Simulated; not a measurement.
## Te: single-point calculation

The run: single-point calculation of Te (Pm-3m, 1 atom in the cell). Method and program: DFT, PBEsol, all-electron LAPW.

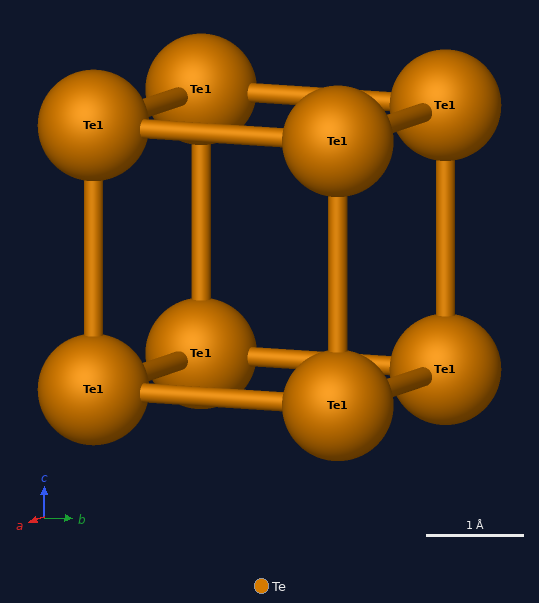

The structure as given in the input (ball-and-stick view of the cell of the calculation, seen slightly off an axis; atoms are numbered from 1 in the order of the input). An atom can appear more than once, as a periodic image.

**Input**
```yaml
crystal:
  lattice:
    - [2.770080455, 0.0, 0.0]
    - [0.0, 2.770080455, 0.0]
    - [0.0, 0.0, 2.770080455]
  atoms:
    - { symbol: Te, position: [0.0, 0.0, 0.0] }
kpoints:
  mp_grids: { grid: [13, 13, 13] }
scf:
  occupations: { method: fermi_dirac, width: 0.08 }
  max_iter: 80
hamiltonian:
  xc: pbesol
  pseudopotentials: { kind: all_electron, lapw: { basis_error: 0.001 } }
output:
  forces: true
  stress: true
  eigenvalues: true
  populations: true
```

Run on 1 thread of Arm Neoverse V1, 112 GiB of memory available, shared host.

Command:
```bash
dft run input.yaml --threads 1 --pin off --max-ram 2048MiB --backend cpu --events-out ev --progress --plain --runs-dir out
```

**Output**
```
Error: YAML parse error: error: line 9 column 3: unknown field `mp_grids`, expected one of mp_grid, list, band_path, initial_grid, further_shifts
  --> <input>:9:3
   |
 7 |     - { symbol: Te, position: [0.0, 0.0, 0.0] }
 8 | kpoints:
 9 |   mp_grids: { grid: [13, 13, 13] }
   |   ^ unknown field `mp_grids`, expected one of mp_grid, list, band_path, initial_grid, further_shifts
10 | scf:
11 |   occupations: { method: fermi_dirac, width: 0.08 }
   |
```

**Outcome**

```csv
quantity,value
outcome,refused by the program
space group (tolerance 0.01 Å),Pm-3m (221)
```

**What went wrong**

This input holds a deliberate fault: a misspelt key (`kpoints.mp_grid`). The program refused the input: “YAML parse error: error: line 9 column 3: unknown field `mp_grids`, expected one of mp_grid, list, band_path, initial_grid, further_shifts --> <input>:9:3 | 7 | - { symbol: Te, position: [0.0, 0.0, 0.0] } 8 | kpoints: 9 | mp_grids: { grid: [13, 13, 13] } | ^ unknown field `mp_grids`, expected one of mp_grid, list, …”

The run behind this lasted 0.03 s of wall time on one thread of Arm Neoverse V1. The machine was shared, so the time is rough. The program was a development build.
